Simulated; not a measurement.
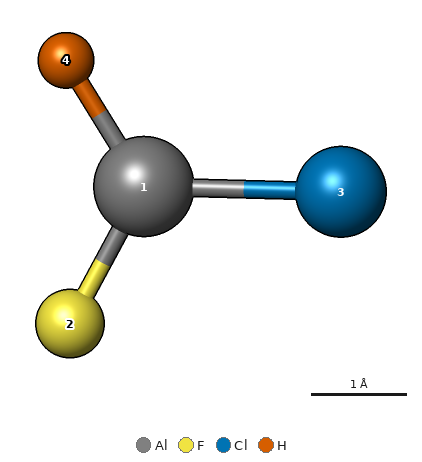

Figure 1. The starting structure (ball-and-stick view, seen on its broad side; atoms are numbered from 1 in the order of the input). Sticks mark near contacts.

## Run report: AlHClF, molecular dynamics (part 1 of 4)

System: AlHClF.
Method: RKS r2SCANh/def2-SVP.

It belongs to a series of runs on one base structure; here: dynamics from the start. Figures and captions count atoms from 1; the log counts them from 0 in places.

The input:
```yaml
crystal:
  periodic: [false, false, false]
  atoms:
    - { symbol: Al, position_ang: [0.020361, 0.0, -0.028471] }
    - { symbol: F, position_ang: [0.054749, 0.0, 1.626503] }
    - { symbol: Cl, position_ang: [1.853614, 0.0, -1.023642] }
    - { symbol: H, position_ang: [-1.348524, 0.0, -0.779391] }
basis:
  gaussian: { orbitals: def2-SVP }
hamiltonian:
  xc: r2scanh
md:
  timestep: 1.0
  n_steps: 250
  ensemble: nve
  temperature: 1000.0
  initial_velocities: maxwell_boltzmann
  seed: 470659
```

Command:
```bash
dft run input.yaml --threads 1 --pin off --max-ram 2048MiB --backend cpu --events-out ev --progress --plain --runs-dir out
```

What the program printed:
```
Engine: dft, x86_64-unknown-linux-gnu
Functional definition: r2SCANh
  parameter a = 0.1
  parameter k0 = 0.174
  parameter k1 = 0.065
  parameter a1 = 4.9479
  exchange = (1 - a)*r2scan_x(k0 = k0, k1 = k1, a1 = a1) + a*exact_x
  correlation = r2scan_c
530 factors; integrals over basis functions are off by at most 4.3e-4 eV
mean field evaluation 1: about -21843.3088 eV, gradient 3.5e1 eV
mean field evaluation 2: about -21838.6966 eV, gradient 6.5e1 eV
mean field evaluation 4: about -21845.3784 eV, gradient 1.5e0 eV
mean field evaluation 8: about -21845.3893 eV, gradient 4.5e-2 eV
mean field evaluation 16: about -21845.3893 eV, gradient 2.2e-5 eV
mean field -21845.38932703 eV, -802.8032504316 hartree, gradient 2.2e-5 eV, S^2 0.000000; 0 other end points of the search recorded, 0 dependent functions left out
the calculation of the forces begins
reference -21845.38933626 eV, -802.8032507710 hartree; 20, 20 occupied and 35, 35 virtual orbitals, 530 factors
md step     0: t =     0.00 fs  T =  1000.0 K  F+E_penalty+E_count = -21845.38932703 eV  E_kin = 0.258520 eV  conserved = -21845.13080703 eV  (25 SCF iters)
these checks for a lower state are left out or cut short: starts, cluster_reference, orbital_swaps, neighbouring_geometries, increment
530 factors; integrals over basis functions are off by at most 4.2e-4 eV
mean field -21845.38510824 eV, -802.8030953941 hartree, gradient 6.7e-6 eV, S^2 0.000000; 0 other end points of the search recorded, 0 dependent functions left out
the calculation of the forces begins
reference -21845.38511749 eV, -802.8030957340 hartree; 20, 20 occupied and 35, 35 virtual orbitals, 530 factors
md step     1: t =     1.00 fs  T =   984.0 K  F+E_penalty+E_count = -21845.38510824 eV  E_kin = 0.254388 eV  conserved = -21845.13072004 eV  (27 SCF iters)
[... from here on the SCF iterations and repeated set-up lines of each step are left out, up to the last step ...]
md step     2: t =     2.00 fs  T =   941.4 K  F+E_penalty+E_count = -21845.37383774 eV  E_kin = 0.243358 eV  conserved = -21845.13047988 eV  (27 SCF iters)
md step     3: t =     3.00 fs  T =   885.8 K  F+E_penalty+E_count = -21845.35920998 eV  E_kin = 0.228991 eV  conserved = -21845.13021905 eV  (27 SCF iters)
md step     4: t =     4.00 fs  T =   832.1 K  F+E_penalty+E_count = -21845.34520920 eV  E_kin = 0.215120 eV  conserved = -21845.13008876 eV  (27 SCF iters)
md step     5: t =     5.00 fs  T =   788.1 K  F+E_penalty+E_count = -21845.33386727 eV  E_kin = 0.203734 eV  conserved = -21845.13013337 eV  (27 SCF iters)
md step     6: t =     6.00 fs  T =   751.7 K  F+E_penalty+E_count = -21845.32459371 eV  E_kin = 0.194335 eV  conserved = -21845.13025859 eV  (27 SCF iters)
md step     7: t =     7.00 fs  T =   716.4 K  F+E_penalty+E_count = -21845.31554021 eV  E_kin = 0.185213 eV  conserved = -21845.13032727 eV  (27 SCF iters)
md step     8: t =     8.00 fs  T =   678.3 K  F+E_penalty+E_count = -21845.30563983 eV  E_kin = 0.175367 eV  conserved = -21845.13027324 eV  (27 SCF iters)
md step     9: t =     9.00 fs  T =   640.3 K  F+E_penalty+E_count = -21845.29564948 eV  E_kin = 0.165518 eV  conserved = -21845.13013127 eV  (27 SCF iters)
md step    10: t =    10.00 fs  T =   610.1 K  F+E_penalty+E_count = -21845.28769802 eV  E_kin = 0.157712 eV  conserved = -21845.12998613 eV  (26 SCF iters)
md step    11: t =    11.00 fs  T =   596.0 K  F+E_penalty+E_count = -21845.28400720 eV  E_kin = 0.154091 eV  conserved = -21845.12991654 eV  (27 SCF iters)
md step    12: t =    12.00 fs  T =   602.2 K  F+E_penalty+E_count = -21845.28565267 eV  E_kin = 0.155689 eV  conserved = -21845.12996392 eV  (26 SCF iters)
md step    13: t =    13.00 fs  T =   625.7 K  F+E_penalty+E_count = -21845.29188736 eV  E_kin = 0.161763 eV  conserved = -21845.13012424 eV  (27 SCF iters)
md step    14: t =    14.00 fs  T =   657.0 K  F+E_penalty+E_count = -21845.30019281 eV  E_kin = 0.169842 eV  conserved = -21845.13035093 eV  (28 SCF iters)
md step    15: t =    15.00 fs  T =   682.6 K  F+E_penalty+E_count = -21845.30702291 eV  E_kin = 0.176459 eV  conserved = -21845.13056432 eV  (28 SCF iters)
md step    16: t =    16.00 fs  T =   690.1 K  F+E_penalty+E_count = -21845.30906994 eV  E_kin = 0.178396 eV  conserved = -21845.13067398 eV  (28 SCF iters)
md step    17: t =    17.00 fs  T =   673.3 K  F+E_penalty+E_count = -21845.30466960 eV  E_kin = 0.174049 eV  conserved = -21845.13062057 eV  (26 SCF iters)
md step    18: t =    18.00 fs  T =   635.3 K  F+E_penalty+E_count = -21845.29466233 eV  E_kin = 0.164232 eV  conserved = -21845.13043034 eV  (24 SCF iters)
md step    19: t =    19.00 fs  T =   586.9 K  F+E_penalty+E_count = -21845.28194078 eV  E_kin = 0.151718 eV  conserved = -21845.13022275 eV  (26 SCF iters)
md step    20: t =    20.00 fs  T =   539.6 K  F+E_penalty+E_count = -21845.26963540 eV  E_kin = 0.139502 eV  conserved = -21845.13013376 eV  (26 SCF iters)
md step    21: t =    21.00 fs  T =   498.5 K  F+E_penalty+E_count = -21845.25909115 eV  E_kin = 0.128884 eV  conserved = -21845.13020688 eV  (27 SCF iters)
md step    22: t =    22.00 fs  T =   459.8 K  F+E_penalty+E_count = -21845.24922770 eV  E_kin = 0.118872 eV  conserved = -21845.13035618 eV  (24 SCF iters)
md step    23: t =    23.00 fs  T =   415.3 K  F+E_penalty+E_count = -21845.23779867 eV  E_kin = 0.107352 eV  conserved = -21845.13044680 eV  (26 SCF iters)
md step    24: t =    24.00 fs  T =   359.7 K  F+E_penalty+E_count = -21845.22340242 eV  E_kin = 0.093000 eV  conserved = -21845.13040247 eV  (24 SCF iters)
md step    25: t =    25.00 fs  T =   295.6 K  F+E_penalty+E_count = -21845.20666924 eV  E_kin = 0.076426 eV  conserved = -21845.13024302 eV  (24 SCF iters)
md step    26: t =    26.00 fs  T =   232.0 K  F+E_penalty+E_count = -21845.19002749 eV  E_kin = 0.059983 eV  conserved = -21845.13004484 eV  (24 SCF iters)
md step    27: t =    27.00 fs  T =   180.5 K  F+E_penalty+E_count = -21845.17654648 eV  E_kin = 0.046656 eV  conserved = -21845.12989086 eV  (23 SCF iters)
md step    28: t =    28.00 fs  T =   150.1 K  F+E_penalty+E_count = -21845.16863219 eV  E_kin = 0.038794 eV  conserved = -21845.12983812 eV  (21 SCF iters)
md step    29: t =    29.00 fs  T =   143.9 K  F+E_penalty+E_count = -21845.16711279 eV  E_kin = 0.037208 eV  conserved = -21845.12990445 eV  (21 SCF iters)
md step    30: t =    30.00 fs  T =   158.1 K  F+E_penalty+E_count = -21845.17094824 eV  E_kin = 0.040881 eV  conserved = -21845.13006679 eV  (22 SCF iters)
md step    31: t =    31.00 fs  T =   183.2 K  F+E_penalty+E_count = -21845.17761210 eV  E_kin = 0.047349 eV  conserved = -21845.13026349 eV  (22 SCF iters)
md step    32: t =    32.00 fs  T =   207.6 K  F+E_penalty+E_count = -21845.18408542 eV  E_kin = 0.053676 eV  conserved = -21845.13040945 eV  (25 SCF iters)
md step    33: t =    33.00 fs  T =   223.4 K  F+E_penalty+E_count = -21845.18819625 eV  E_kin = 0.057766 eV  conserved = -21845.13043056 eV  (25 SCF iters)
md step    34: t =    34.00 fs  T =   229.8 K  F+E_penalty+E_count = -21845.18972084 eV  E_kin = 0.059403 eV  conserved = -21845.13031834 eV  (25 SCF iters)
md step    35: t =    35.00 fs  T =   233.2 K  F+E_penalty+E_count = -21845.19044037 eV  E_kin = 0.060277 eV  conserved = -21845.13016309 eV  (25 SCF iters)
md step    36: t =    36.00 fs  T =   242.2 K  F+E_penalty+E_count = -21845.19273263 eV  E_kin = 0.062626 eV  conserved = -21845.13010700 eV  (27 SCF iters)
md step    37: t =    37.00 fs  T =   260.1 K  F+E_penalty+E_count = -21845.19745546 eV  E_kin = 0.067230 eV  conserved = -21845.13022543 eV  (26 SCF iters)
md step    38: t =    38.00 fs  T =   280.0 K  F+E_penalty+E_count = -21845.20284167 eV  E_kin = 0.072388 eV  conserved = -21845.13045395 eV  (24 SCF iters)
md step    39: t =    39.00 fs  T =   289.4 K  F+E_penalty+E_count = -21845.20545372 eV  E_kin = 0.074812 eV  conserved = -21845.13064190 eV  (28 SCF iters)
md step    40: t =    40.00 fs  T =   277.6 K  F+E_penalty+E_count = -21845.20243629 eV  E_kin = 0.071765 eV  conserved = -21845.13067160 eV  (28 SCF iters)
md step    41: t =    41.00 fs  T =   242.9 K  F+E_penalty+E_count = -21845.19332420 eV  E_kin = 0.062796 eV  conserved = -21845.13052773 eV  (28 SCF iters)
md step    42: t =    42.00 fs  T =   193.6 K  F+E_penalty+E_count = -21845.18033430 eV  E_kin = 0.050054 eV  conserved = -21845.13028055 eV  (28 SCF iters)
md step    43: t =    43.00 fs  T =   144.3 K  F+E_penalty+E_count = -21845.16732351 eV  E_kin = 0.037293 eV  conserved = -21845.13003019 eV  (28 SCF iters)
md step    44: t =    44.00 fs  T =   109.7 K  F+E_penalty+E_count = -21845.15822780 eV  E_kin = 0.028365 eV  conserved = -21845.12986249 eV  (22 SCF iters)
md step    45: t =    45.00 fs  T =   100.1 K  F+E_penalty+E_count = -21845.15569400 eV  E_kin = 0.025867 eV  conserved = -21845.12982662 eV  (20 SCF iters)
md step    46: t =    46.00 fs  T =   117.4 K  F+E_penalty+E_count = -21845.16028977 eV  E_kin = 0.030363 eV  conserved = -21845.12992708 eV  (22 SCF iters)
md step    47: t =    47.00 fs  T =   156.0 K  F+E_penalty+E_count = -21845.17044873 eV  E_kin = 0.040329 eV  conserved = -21845.13011964 eV  (22 SCF iters)
md step    48: t =    48.00 fs  T =   204.6 K  F+E_penalty+E_count = -21845.18320124 eV  E_kin = 0.052884 eV  conserved = -21845.13031689 eV  (28 SCF iters)
md step    49: t =    49.00 fs  T =   252.0 K  F+E_penalty+E_count = -21845.19555874 eV  E_kin = 0.065140 eV  conserved = -21845.13041858 eV  (28 SCF iters)
md step    50: t =    50.00 fs  T =   292.7 K  F+E_penalty+E_count = -21845.20604566 eV  E_kin = 0.075677 eV  conserved = -21845.13036913 eV  (29 SCF iters)
md step    51: t =    51.00 fs  T =   329.8 K  F+E_penalty+E_count = -21845.21547151 eV  E_kin = 0.085253 eV  conserved = -21845.13021898 eV  (28 SCF iters)
md step    52: t =    52.00 fs  T =   371.3 K  F+E_penalty+E_count = -21845.22610367 eV  E_kin = 0.095992 eV  conserved = -21845.13011156 eV  (28 SCF iters)
md step    53: t =    53.00 fs  T =   422.9 K  F+E_penalty+E_count = -21845.23949898 eV  E_kin = 0.109326 eV  conserved = -21845.13017305 eV  (28 SCF iters)
md step    54: t =    54.00 fs  T =   480.6 K  F+E_penalty+E_count = -21845.25464770 eV  E_kin = 0.124255 eV  conserved = -21845.13039255 eV  (28 SCF iters)
md step    55: t =    55.00 fs  T =   531.9 K  F+E_penalty+E_count = -21845.26813801 eV  E_kin = 0.137509 eV  conserved = -21845.13062899 eV  (27 SCF iters)
md step    56: t =    56.00 fs  T =   562.9 K  F+E_penalty+E_count = -21845.27625307 eV  E_kin = 0.145519 eV  conserved = -21845.13073377 eV  (26 SCF iters)
md step    57: t =    57.00 fs  T =   567.0 K  F+E_penalty+E_count = -21845.27723512 eV  E_kin = 0.146580 eV  conserved = -21845.13065558 eV  (24 SCF iters)
md step    58: t =    58.00 fs  T =   548.1 K  F+E_penalty+E_count = -21845.27213709 eV  E_kin = 0.141689 eV  conserved = -21845.13044828 eV  (24 SCF iters)
md step    59: t =    59.00 fs  T =   517.8 K  F+E_penalty+E_count = -21845.26407977 eV  E_kin = 0.133870 eV  conserved = -21845.13020943 eV  (24 SCF iters)
md step    60: t =    60.00 fs  T =   490.2 K  F+E_penalty+E_count = -21845.25675250 eV  E_kin = 0.126725 eV  conserved = -21845.13002772 eV  (24 SCF iters)
md step    61: t =    61.00 fs  T =   475.9 K  F+E_penalty+E_count = -21845.25299802 eV  E_kin = 0.123041 eV  conserved = -21845.12995655 eV  (25 SCF iters)
md step    62: t =    62.00 fs  T =   479.4 K  F+E_penalty+E_count = -21845.25393977 eV  E_kin = 0.123934 eV  conserved = -21845.13000611 eV  (24 SCF iters)
md step    63: t =    63.00 fs  T =   497.7 K  F+E_penalty+E_count = -21845.25880804 eV  E_kin = 0.128664 eV  conserved = -21845.13014409 eV  (27 SCF iters)
md step    64: t =    64.00 fs  T =   522.9 K  F+E_penalty+E_count = -21845.26547891 eV  E_kin = 0.135182 eV  conserved = -21845.13029717 eV  (27 SCF iters)
md step    65: t =    65.00 fs  T =   546.5 K  F+E_penalty+E_count = -21845.27164445 eV  E_kin = 0.141272 eV  conserved = -21845.13037204 eV  (28 SCF iters)
md step    66: t =    66.00 fs  T =   564.6 K  F+E_penalty+E_count = -21845.27625331 eV  E_kin = 0.145951 eV  conserved = -21845.13030268 eV  (27 SCF iters)
md step    67: t =    67.00 fs  T =   581.6 K  F+E_penalty+E_count = -21845.28046885 eV  E_kin = 0.150357 eV  conserved = -21845.13011147 eV  (27 SCF iters)
md step    68: t =    68.00 fs  T =   608.5 K  F+E_penalty+E_count = -21845.28724662 eV  E_kin = 0.157318 eV  conserved = -21845.12992839 eV  (26 SCF iters)
md step    69: t =    69.00 fs  T =   655.4 K  F+E_penalty+E_count = -21845.29934306 eV  E_kin = 0.169434 eV  conserved = -21845.12990939 eV  (27 SCF iters)
md step    70: t =    70.00 fs  T =   723.0 K  F+E_penalty+E_count = -21845.31700687 eV  E_kin = 0.186905 eV  conserved = -21845.13010149 eV  (28 SCF iters)
md step    71: t =    71.00 fs  T =   800.3 K  F+E_penalty+E_count = -21845.33728762 eV  E_kin = 0.206890 eV  conserved = -21845.13039746 eV  (27 SCF iters)
md step    72: t =    72.00 fs  T =   870.3 K  F+E_penalty+E_count = -21845.35562141 eV  E_kin = 0.224992 eV  conserved = -21845.13062984 eV  (27 SCF iters)
md step    73: t =    73.00 fs  T =   919.2 K  F+E_penalty+E_count = -21845.36834380 eV  E_kin = 0.237643 eV  conserved = -21845.13070099 eV  (26 SCF iters)
md step    74: t =    74.00 fs  T =   942.3 K  F+E_penalty+E_count = -21845.37423747 eV  E_kin = 0.243615 eV  conserved = -21845.13062278 eV  (26 SCF iters)
md step    75: t =    75.00 fs  T =   943.7 K  F+E_penalty+E_count = -21845.37443953 eV  E_kin = 0.243968 eV  conserved = -21845.13047125 eV  (24 SCF iters)
md step    76: t =    76.00 fs  T =   932.1 K  F+E_penalty+E_count = -21845.37129161 eV  E_kin = 0.240960 eV  conserved = -21845.13033176 eV  (24 SCF iters)
md step    77: t =    77.00 fs  T =   915.7 K  F+E_penalty+E_count = -21845.36699594 eV  E_kin = 0.236733 eV  conserved = -21845.13026272 eV  (26 SCF iters)
md step    78: t =    78.00 fs  T =   898.9 K  F+E_penalty+E_count = -21845.36266232 eV  E_kin = 0.232378 eV  conserved = -21845.13028461 eV  (24 SCF iters)
md step    79: t =    79.00 fs  T =   880.4 K  F+E_penalty+E_count = -21845.35797609 eV  E_kin = 0.227600 eV  conserved = -21845.13037597 eV  (24 SCF iters)
md step    80: t =    80.00 fs  T =   855.1 K  F+E_penalty+E_count = -21845.35154824 eV  E_kin = 0.221071 eV  conserved = -21845.13047718 eV  (24 SCF iters)
md step    81: t =    81.00 fs  T =   817.7 K  F+E_penalty+E_count = -21845.34188415 eV  E_kin = 0.211380 eV  conserved = -21845.13050371 eV  (24 SCF iters)
md step    82: t =    82.00 fs  T =   767.2 K  F+E_penalty+E_count = -21845.32871272 eV  E_kin = 0.198328 eV  conserved = -21845.13038510 eV  (24 SCF iters)
md step    83: t =    83.00 fs  T =   711.3 K  F+E_penalty+E_count = -21845.31402247 eV  E_kin = 0.183894 eV  conserved = -21845.13012866 eV  (24 SCF iters)
md step    84: t =    84.00 fs  T =   665.3 K  F+E_penalty+E_count = -21845.30184761 eV  E_kin = 0.171988 eV  conserved = -21845.12985962 eV  (24 SCF iters)
md step    85: t =    85.00 fs  T =   644.3 K  F+E_penalty+E_count = -21845.29631905 eV  E_kin = 0.166563 eV  conserved = -21845.12975569 eV  (24 SCF iters)
md step    86: t =    86.00 fs  T =   654.1 K  F+E_penalty+E_count = -21845.29900365 eV  E_kin = 0.169099 eV  conserved = -21845.12990444 eV  (24 SCF iters)
md step    87: t =    87.00 fs  T =   686.3 K  F+E_penalty+E_count = -21845.30763637 eV  E_kin = 0.177421 eV  conserved = -21845.13021546 eV  (24 SCF iters)
md step    88: t =    88.00 fs  T =   723.1 K  F+E_penalty+E_count = -21845.31743381 eV  E_kin = 0.186931 eV  conserved = -21845.13050289 eV  (24 SCF iters)
md step    89: t =    89.00 fs  T =   747.5 K  F+E_penalty+E_count = -21845.32387655 eV  E_kin = 0.193246 eV  conserved = -21845.13063098 eV  (24 SCF iters)
md step    90: t =    90.00 fs  T =   751.3 K  F+E_penalty+E_count = -21845.32481394 eV  E_kin = 0.194227 eV  conserved = -21845.13058732 eV  (24 SCF iters)
md step    91: t =    91.00 fs  T =   736.2 K  F+E_penalty+E_count = -21845.32075965 eV  E_kin = 0.190314 eV  conserved = -21845.13044532 eV  (24 SCF iters)
md step    92: t =    92.00 fs  T =   709.9 K  F+E_penalty+E_count = -21845.31381503 eV  E_kin = 0.183516 eV  conserved = -21845.13029912 eV  (24 SCF iters)
md step    93: t =    93.00 fs  T =   680.7 K  F+E_penalty+E_count = -21845.30620043 eV  E_kin = 0.175981 eV  conserved = -21845.13021993 eV  (24 SCF iters)
md step    94: t =    94.00 fs  T =   653.2 K  F+E_penalty+E_count = -21845.29910997 eV  E_kin = 0.168871 eV  conserved = -21845.13023911 eV  (24 SCF iters)
md step    95: t =    95.00 fs  T =   626.1 K  F+E_penalty+E_count = -21845.29220455 eV  E_kin = 0.161861 eV  conserved = -21845.13034381 eV  (24 SCF iters)
md step    96: t =    96.00 fs  T =   593.2 K  F+E_penalty+E_count = -21845.28382926 eV  E_kin = 0.153351 eV  conserved = -21845.13047867 eV  (24 SCF iters)
md step    97: t =    97.00 fs  T =   546.8 K  F+E_penalty+E_count = -21845.27191974 eV  E_kin = 0.141364 eV  conserved = -21845.13055604 eV  (25 SCF iters)
md step    98: t =    98.00 fs  T =   483.1 K  F+E_penalty+E_count = -21845.25538002 eV  E_kin = 0.124887 eV  conserved = -21845.13049309 eV  (25 SCF iters)
md step    99: t =    99.00 fs  T =   406.4 K  F+E_penalty+E_count = -21845.23532461 eV  E_kin = 0.105053 eV  conserved = -21845.13027193 eV  (26 SCF iters)
md step   100: t =   100.00 fs  T =   329.8 K  F+E_penalty+E_count = -21845.21526025 eV  E_kin = 0.085272 eV  conserved = -21845.12998783 eV  (25 SCF iters)
md step   101: t =   101.00 fs  T =   269.9 K  F+E_penalty+E_count = -21845.19957378 eV  E_kin = 0.069764 eV  conserved = -21845.12980989 eV  (22 SCF iters)
md step   102: t =   102.00 fs  T =   236.5 K  F+E_penalty+E_count = -21845.19098713 eV  E_kin = 0.061137 eV  conserved = -21845.12985031 eV  (22 SCF iters)
md step   103: t =   103.00 fs  T =   227.6 K  F+E_penalty+E_count = -21845.18890558 eV  E_kin = 0.058843 eV  conserved = -21845.13006252 eV  (22 SCF iters)
md step   104: t =   104.00 fs  T =   231.4 K  F+E_penalty+E_count = -21845.19009832 eV  E_kin = 0.059812 eV  conserved = -21845.13028602 eV  (22 SCF iters)
md step   105: t =   105.00 fs  T =   234.8 K  F+E_penalty+E_count = -21845.19108415 eV  E_kin = 0.060700 eV  conserved = -21845.13038400 eV  (25 SCF iters)
md step   106: t =   106.00 fs  T =   231.7 K  F+E_penalty+E_count = -21845.19023146 eV  E_kin = 0.059901 eV  conserved = -21845.13033064 eV  (26 SCF iters)
md step   107: t =   107.00 fs  T =   224.5 K  F+E_penalty+E_count = -21845.18824060 eV  E_kin = 0.058049 eV  conserved = -21845.13019176 eV  (25 SCF iters)
md step   108: t =   108.00 fs  T =   221.0 K  F+E_penalty+E_count = -21845.18719404 eV  E_kin = 0.057130 eV  conserved = -21845.13006444 eV  (25 SCF iters)
md step   109: t =   109.00 fs  T =   228.4 K  F+E_penalty+E_count = -21845.18907685 eV  E_kin = 0.059056 eV  conserved = -21845.13002086 eV  (22 SCF iters)
md step   110: t =   110.00 fs  T =   249.4 K  F+E_penalty+E_count = -21845.19457655 eV  E_kin = 0.064479 eV  conserved = -21845.13009720 eV  (24 SCF iters)
md step   111: t =   111.00 fs  T =   279.4 K  F+E_penalty+E_count = -21845.20251424 eV  E_kin = 0.072233 eV  conserved = -21845.13028123 eV  (24 SCF iters)
md step   112: t =   112.00 fs  T =   307.7 K  F+E_penalty+E_count = -21845.21004956 eV  E_kin = 0.079535 eV  conserved = -21845.13051413 eV  (25 SCF iters)
md step   113: t =   113.00 fs  T =   320.8 K  F+E_penalty+E_count = -21845.21363984 eV  E_kin = 0.082941 eV  conserved = -21845.13069843 eV  (26 SCF iters)
md step   114: t =   114.00 fs  T =   308.9 K  F+E_penalty+E_count = -21845.21058137 eV  E_kin = 0.079851 eV  conserved = -21845.13073061 eV  (25 SCF iters)
md step   115: t =   115.00 fs  T =   270.8 K  F+E_penalty+E_count = -21845.20058134 eV  E_kin = 0.070018 eV  conserved = -21845.13056310 eV  (25 SCF iters)
md step   116: t =   116.00 fs  T =   217.1 K  F+E_penalty+E_count = -21845.18639429 eV  E_kin = 0.056130 eV  conserved = -21845.13026457 eV  (23 SCF iters)
md step   117: t =   117.00 fs  T =   165.0 K  F+E_penalty+E_count = -21845.17267625 eV  E_kin = 0.042666 eV  conserved = -21845.13001006 eV  (24 SCF iters)
md step   118: t =   118.00 fs  T =   129.3 K  F+E_penalty+E_count = -21845.16337422 eV  E_kin = 0.033429 eV  conserved = -21845.12994546 eV  (21 SCF iters)
md step   119: t =   119.00 fs  T =   114.1 K  F+E_penalty+E_count = -21845.15955724 eV  E_kin = 0.029492 eV  conserved = -21845.13006511 eV  (22 SCF iters)
md step   120: t =   120.00 fs  T =   113.2 K  F+E_penalty+E_count = -21845.15948466 eV  E_kin = 0.029260 eV  conserved = -21845.13022485 eV  (26 SCF iters)
md step   121: t =   121.00 fs  T =   117.7 K  F+E_penalty+E_count = -21845.16071645 eV  E_kin = 0.030435 eV  conserved = -21845.13028186 eV  (24 SCF iters)
```

Run time: the r2SCANh/def2-SVP dynamics run behind this (4 atoms in its input) needed 4.6 min of wall time on one thread of Intel Xeon 6975P-C (Granite Rapids), with a peak memory of 0.13 GiB. The host was shared, and the program was a development build.
